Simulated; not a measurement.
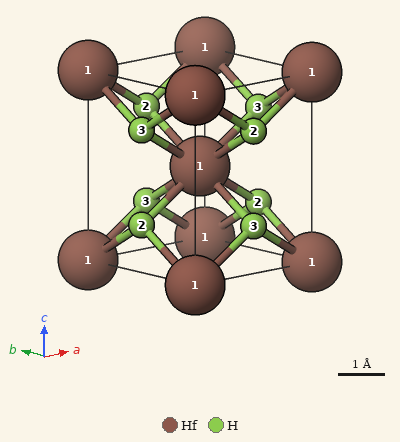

**Figure 1.** The structure (ball-and-stick view of the cell 2 times as large as that of the calculation, set on its symmetry axes, seen at an oblique angle; atoms are numbered from 1 in the order of the input). An atom can appear more than once, as a periodic image.

# Single-point calculation, with input and output: HfH₂

System: HfH₂ (I4/mmm, 3 atoms in the cell).
Method: DFT, r2SCAN, plane waves, norm-conserving potentials, no spin polarisation.

The structure was built on a prototype by a generator; it need not be a known phase. Figures and captions count atoms from 1; the log counts them from 0 in places.

Input
```yaml
crystal:
  lattice:
    - [-1.7516873138, 1.7516873138, 2.1490212654]
    - [1.7516873138, -1.7516873138, 2.1490212654]
    - [1.7516873138, 1.7516873138, -2.1490212654]
  atoms:
    - { symbol: Hf, position: [0.0, 0.0, 0.0] }
    - { symbol: H, position: [0.75, 0.25, 0.5] }
    - { symbol: H, position: [0.25, 0.75, 0.5] }
basis:
  ecutwfc: 500
  ecutrho_ratio: 4
kpoints:
  mp_grid: { grid: [14, 14, 14] }
hamiltonian:
  xc: r2scan
  pseudopotentials: { kind: nc, accuracy: standard }
scf:
  occupations: { method: gaussian, width: 0.05 }
  mixing: { preconditioner: none }
output:
  forces: true
  stress: true
```

Launched with:
```bash
dft run input.yaml --threads 4 --pin off --max-ram 9216MiB --backend cpu --events-out ev --progress --plain --runs-dir out
```

Output
```
Warning: basis.ecutwfc = 500 eV is below the records' recommended 979.609905 eV, and the density's cutoff is lower with it unless basis.ecutrho_ratio is high enough to keep the records' density cutoff: compare with a run at a higher cutoff
Warning: basis.ecutrho_ratio = 4 (ecutrho = 2000 eV) is below the records' recommended 3918.439619 eV
Warning: hamiltonian.xc reads the kinetic-energy density τ on the library's norm-conserving files, and those of Hf, H were made for PBE. This build holds files of Hf, H that were made for r²SCAN, which a deck under this functional can read where it names no table (hamiltonian.pseudopotentials.accuracy or source), types no xc_functional and has no exact exchange, max_exx_coeff or level of output.embedding that keeps them out. To compare such runs, type hamiltonian.pseudopotentials: {kind: paw, frozen_core: stored} on both or, where PAW refuses one, {kind: nc, accuracy: standard}
Engine: dft, x86_64-unknown-linux-gnu
Pseudopotentials: kind: nc
Pseudopotential: Hf, nc, valence charge 12, recommended cutoff 789.130201 eV (normal), Hf.nc.paw (PseudoDojo's, or run here from an input of PseudoDojo's; its table is named by hamiltonian.pseudopotentials.accuracy)
Pseudopotential: H, nc, valence charge 1, recommended cutoff 979.609905 eV (normal), H.nc.paw (PseudoDojo's, or run here from an input of PseudoDojo's; its table is named by hamiltonian.pseudopotentials.accuracy)
Functional definition: r2SCAN
  parameter k0 = 0.174
  parameter k1 = 0.065
  parameter a1 = 4.9479
  exchange = r2scan_x(k0 = k0, k1 = k1, a1 = a1)
  correlation = r2scan_c
Crystal: 3 atoms, lattice volume = 26.376 Å³
Basis set: ecut = 500 eV, 643 PW (Γ), exchange–correlation on 96×96×96 points (64 copies of the dense FFT grid, shifted against one another)
Bands: 11, of which v1, the nominal top of the filled ones, is band 7 counted from 1 (6 counted from 0)
Symmetry: 16 space group operations
Space group: I4/mmm (ITA 139), of the structure as read, at distance tolerance 3.0e-5 Å
k-points: 244 of 2744
Non-local potential: Hf, projectors of the file, l = 0: 2, l = 1: 2, l = 2: 2, l = 3: 2
Non-local potential: H, projectors of the file, l = 0: 2, l = 1: 1
Initial density: superposition of atomic densities (chi_scale 0.1, normalization cell, long waves kept (reshape's long-wave potential 0.00 eV rms))
Initial wavefunctions: pseudopotential atomic-orbital guess
Functional: x = r2scan, c = r2scan; τ floored in thin density (d = 2e-4 eV/Å³)
SCF iter   1: F=—  HF=-1597.512174 eV  |F-HF|=—  |Δ(HF+E_count)|=         —  Δρ=6.71e-2  dr2=1.02e0  dr2_τ=9.07e-2  ethr=3.10e-3  ⟨swp⟩=6.0  Hψ=18669  notcnv=0
SCF iter   2: F=—  HF=-1597.368171 eV  |F-HF|=—  |Δ(HF+E_count)|=   1.44e-1  Δρ=2.42e-2  dr2=1.06e-1  dr2_τ=1.35e-2  ethr=3.10e-3  ⟨swp⟩=2.6  Hψ=6389  notcnv=0  defer=2
SCF iter   3: F=—  HF=-1597.364251 eV  |F-HF|=—  |Δ(HF+E_count)|=   3.92e-3  Δρ=3.81e-3  dr2=1.79e-3  dr2_τ=1.25e-3  ethr=7.57e-4  ⟨swp⟩=2.0  Hψ=4388  notcnv=0  defer=2
SCF iter   4: F=—  HF=-1597.366621 eV  |F-HF|=—  |Δ(HF+E_count)|=   2.37e-3  Δρ=9.95e-4  dr2=1.05e-4  dr2_τ=3.39e-5  ethr=1.28e-5  ⟨swp⟩=2.2  Hψ=4719  notcnv=0  defer=2
SCF iter   5: F=—  HF=-1597.366781 eV  |F-HF|=—  |Δ(HF+E_count)|=   1.61e-4  Δρ=1.14e-4  dr2=3.28e-6  dr2_τ=8.48e-7  ethr=7.51e-7  ⟨swp⟩=2.3  Hψ=4676  notcnv=0  defer=2
SCF iter   6: F=—  HF=-1597.366781 eV  |F-HF|=—  |Δ(HF+E_count)|=   1.34e-7  Δρ=1.68e-5  dr2=4.42e-8  dr2_τ=3.04e-9  ethr=7.14e-10  ⟨swp⟩=5.3  Hψ=14500  notcnv=0
SCF iter   7: F=-1597.366781 eV  HF=-1597.366781 eV  |F-HF|=1.15e-10  |Δ(HF+E_count)|=   1.83e-8  Δρ=2.26e-6  dr2=8.77e-10  dr2_τ=3.90e-11  ethr=3.15e-10  ⟨swp⟩=3.1  Hψ=10316  notcnv=0
SCF 1 converged in 7 iterations: F = -1597.366781 eV  dr2 = 8.77e-10
SCF converged after 7 iterations
Free energy (F): -1597.366781 eV
Harris-Foulkes:  -1597.366781 eV  (|F-HF|=1.15e-10)
Internal energy: -1597.366137 eV  (E = F + TS)
E sigma→0 (E₀):  -1597.366459 eV
Entropy (-TS):   -0.000645 eV (-0.215 meV/atom)
Fermi energy:    13.762989 eV
--- Per-component energies (eV) ---
  E_band       = -163.459446
  E_kinetic    = 429.783884
  E_local      = -782.082073  (includes V_loc(G=0)·N_el)
  E_nonlocal   = 71.831540
  E_hartree    = 205.603971
  E_xc         = -439.570517
  E_vxc        = -306.726219  (∫ρ·V_xc dr)
  E_vtau       = 12.525384  (kinetic-family band-sum trace: ∫τ·v_τ [+ j·A + Jᵃ·Aᵃ] dr)
  E_ewald      = -1082.932942
  E_smearing   = -0.000645  (= −TS)
  E_closure    = -0.000000  (closes the sum)
  Σ components = -1597.366781   (vs F -1597.366781, Δ=0.00e0)
--- Forces (eV/Å), atoms counted from 1 ---
  atom   1  Hf    -0.00000000     0.00000000     0.00000000
  atom   2  H      0.00000000    -0.00000000     0.00000000
  atom   3  H     -0.00000000     0.00000000     0.00000000
  max |Σ_I F_I| component: 2.17e-19 eV/Å
--- Stress (GPa, compression-positive) ---
       -4.342540       0.000000       0.000000
        0.000000      -4.342540       0.000000
        0.000000       0.000000      -3.081856
  P = ⅓ Tr σ = -3.9223 GPa (-39.223 kbar)
```

Summary

| quantity | value |
| --- | --- |
| outcome | converged |
| space group (tolerance 0.01 Å) | I4/mmm (139) |
| electrons treated | 14 |
| free energy | −1597.3668 eV |
| Fermi energy | 13.763 eV |
| pressure | −3.92 GPa |
| largest force (length of the vector) | under 0.001 eV/Å |
| hardware | 4 threads of Intel Xeon (Granite Rapids), 16 GiB of memory available, shared host |
| wall time | 1.4 s (CPU time 4.7 s) |
| peak memory | 0.42 GiB |

Notes

Settings chosen away from the usual ones: hamiltonian.pseudopotentials = {"kind": "nc", "accuracy": "standard"}, scf.mixing.preconditioner = "none". Notes on the run: the cutoff is below the recommended one. Spin–orbit coupling is left out, which matters for Hf.
